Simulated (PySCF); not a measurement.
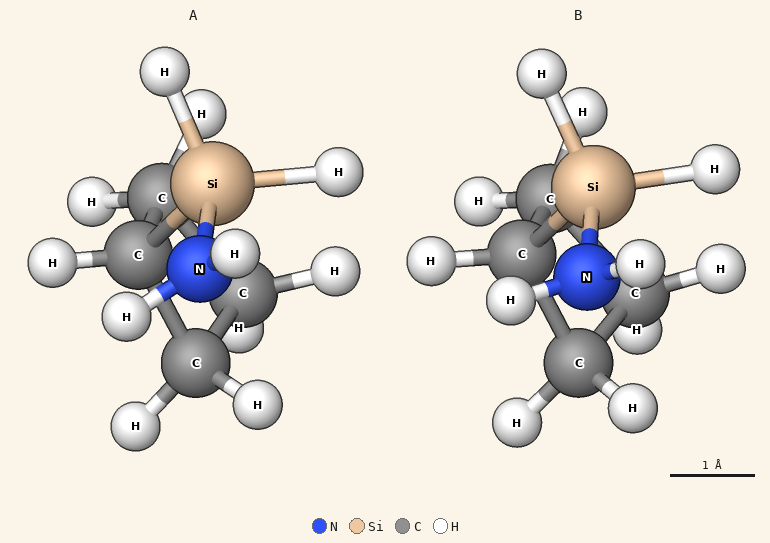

Two geometries of C₄H₁₁NSi, drawn at one scale. One is the start of a relaxation, the other its converged end. The picture is a ball-and-stick view, seen from a free direction.

Theory: PBE0-D3(BJ)/def2-SVP geometry optimisation, gas phase in PySCF 2.14.0, density-fitted response routines. 

> Which of the two is the end point?

Structure B is the relaxed one. The start comes from GFN2-xTB. Its atoms were then displaced at random by about 0.03 Å. After 11 geometry steps the energy has fallen by 78.5 kJ/mol. An H atom moves most after the best rigid fit: 0.29 Å. Largest moves by element: H 0.29 Å, C 0.13 Å, N 0.10 Å, Si 0.07 Å. Near-neighbour distances that change, for instance: C–C 1.405 → 1.551 Å, C–H 1.185 → 1.101 Å, C–Si 1.940 → 1.880 Å, C–H 1.058 → 1.104 Å. Bond angles that change, for instance: C–C–H 102.2° → 112.2°, C–C–H 123.8° → 118.1°, Si–N–H 124.3° → 118.8°.

Timing: the PBE0-D3(BJ)/def2-SVP geometry optimisation behind this (17 atoms in its input) needed 96 s on one thread of Arm Neoverse V1, with a peak memory of 0.66 GiB. The host was shared with other jobs.
